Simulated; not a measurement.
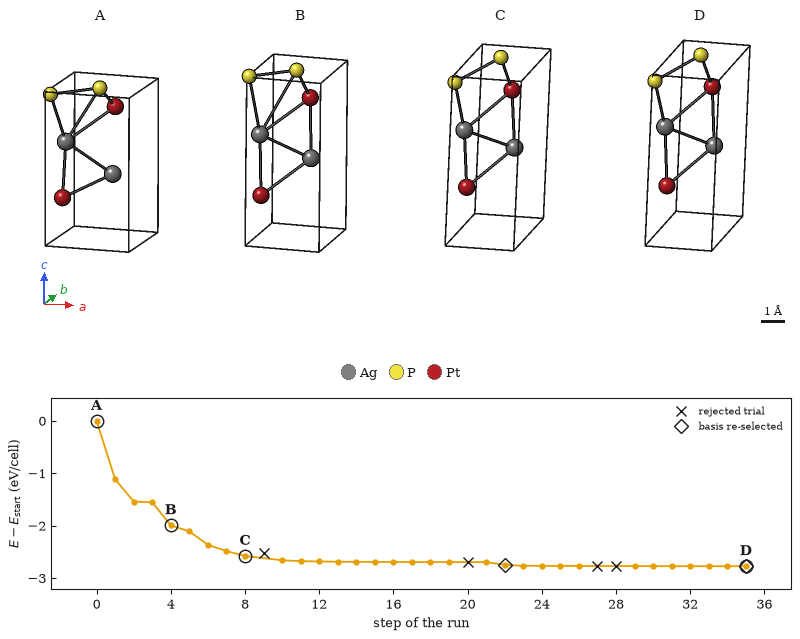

Frames of a relaxation of crystalline AgPPt (built on the LiBeP-129 type type), marked on the history of the run. Style: ball-and-stick. Shown: the cell of the calculation, reduced to other axes, slightly off an axis. Lengths and directions refer to the drawn axes.

Case: shaken.

Theory: DFT, PBEsol, plane waves, PAW. (plane-wave cutoff 420 eV; k-point mesh 4 × 4 × 4; occupations fermi dirac; smearing width 0.05 eV; no spin polarisation; cell and atoms relaxed; force threshold 0.01 eV/Å; at most 120 steps)

Question: Describe the path.

Answer: The largest move relative to the cell is that of a Pt atom, 0.59 Å roughly along [−1 3 −1]. Largest moves by element: Pt 0.59 Å, P 0.50 Å, Ag 0.40 Å. The volume changes by −7.6 %, with a 3.854 → 3.071 Å (−20.3 %), b 3.868 → 4.290 Å (+10.9 %), c 6.934 → 7.535 Å (+8.7 %), α 89.6° → 74.1°, γ 88.8° → 90.0°. Some distances before and after: P–Pt 2.452 → 3.584 Å, P–Pt 2.554 → 3.584 Å, Ag–P 3.216 → 4.122 Å, Ag–Ag 3.854 → 3.071 Å. New bonds form: P–Pt (3.06 → 2.37 Å). Bonds break: P–Pt (2.45 → 3.58 Å). Bond angles that change, for instance: P–P–Pt 120.2° → 156.3°, P–P–Pt 60.3° → 95.9°, P–P–Pt 122.5° → 156.3°. The space group (tolerance 0.01 Å) goes from P1 (No. 1) to P2_1/m (No. 11). The energy falls by 2.771 eV per cell of the calculation in 29 accepted moves (35 points after the start). Largest force component: 3.8 eV/Å at the start, 0.0008 eV/Å at the end. Pressure: 5.25 GPa at the start and 0.00 GPa at the end. The line search rejected the trial steps at points 9, 20, 27, 28 of the run. At 2 points the geometry stayed and the basis and grid were re-selected for the new cell (energy shift of 55.0 meV per cell of the calculation at most each time). From step 0 to 4: a Pt atom moves most (0.46 Å), volume −7.8 %, energy −1.990 eV per cell of the calculation. From step 4 to 8: a P atom moves most (0.34 Å), volume −1.0 %, energy −0.585 eV per cell of the calculation. From step 8 to 35: an Ag atom moves most (0.08 Å), volume +1.2 %, energy −0.196 eV per cell of the calculation.

```csv
step,"E − E(0), meV/atom","largest force component, eV/Å","pressure, GPa","volume, Å³/atom",note
0,0.00,3.8482,5.25,17.227,
1,-185.62,0.7517,-2.24,17.070,
2,-255.99,0.7997,3.54,15.906,
3,-258.73,2.0501,9.22,15.389,
4,-331.62,0.5919,0.67,15.879,
5,-351.03,1.6508,-1.30,15.972,
6,-393.75,0.4419,-0.77,15.702,
7,-413.55,0.4947,1.30,15.676,
8,-429.13,0.8820,-0.25,15.722,
9,-418.27,0.6475,3.57,15.607,rejected
10,-442.87,0.3312,-0.32,15.859,
11,-445.58,0.1347,-0.66,16.020,
13,-447.50,0.0307,-0.03,15.885,
14,-447.76,0.0278,-0.05,15.880,
15,-448.09,0.0626,0.12,15.870,
17,-448.48,0.0204,0.12,15.925,
18,-448.50,0.0139,-0.03,15.943,
19,-448.52,0.0079,-0.05,15.936,
21,-448.53,0.0014,0.01,15.931,
22,-457.69,0.0015,1.01,15.931,"same geometry, new basis"
23,-460.37,0.0432,0.47,15.979,
24,-460.66,0.0082,0.01,16.009,
26,-461.00,0.0426,0.20,15.949,
27,-460.93,0.1004,0.36,15.876,rejected
28,-460.66,0.1524,-0.42,15.971,rejected
30,-461.60,0.0444,-0.25,15.926,
31,-461.68,0.0207,-0.09,15.927,
32,-461.73,0.0090,0.05,15.916,
34,-461.73,0.0008,0.00,15.917,
35,-461.81,0.0008,0.00,15.917,"same geometry, new basis"
```

Limits of the set-up: the k-point mesh is coarse for a cell with partly filled bands.

Run time: the PBEsol relaxation behind this (6 atoms in its input) needed 4.7 min of wall time on 2 threads of Arm Neoverse V2, with a peak memory of 0.44 GiB. Command: `dft run input.yaml --threads 2 --pin off --max-ram 2211MiB --backend cpu --events-out ev --progress --plain --runs-dir out`. The host was shared, so the time is rough. The program was a development build.
